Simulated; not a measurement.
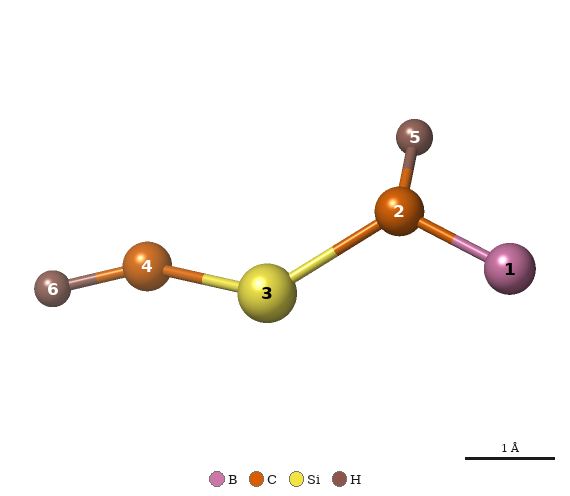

Charge +1, singlet. Computed geometry: PBE-D4/def2-SVP optimisation. No frequency run is at hand to confirm it as a minimum.

Question: How are the neighbours of atom 3 arranged?

Answer: Si3 has 2 neighbours (C2 at 1.79, C4 at 1.72 Å); the arrangement is bent.

Question: How are the neighbours of atom 4 arranged?

Answer: C4 has 2 neighbours (Si3 at 1.72, H6 at 1.11 Å); the arrangement is bent.

Question: What is the dihedral angle B1–C2–Si3–C4?

Answer: 152° in size, that is anti.

Cost: the calculation behind this (6 atoms in its input) took 25 s on 2 threads of Arm Neoverse V1. The host was shared, and the program was a development build.
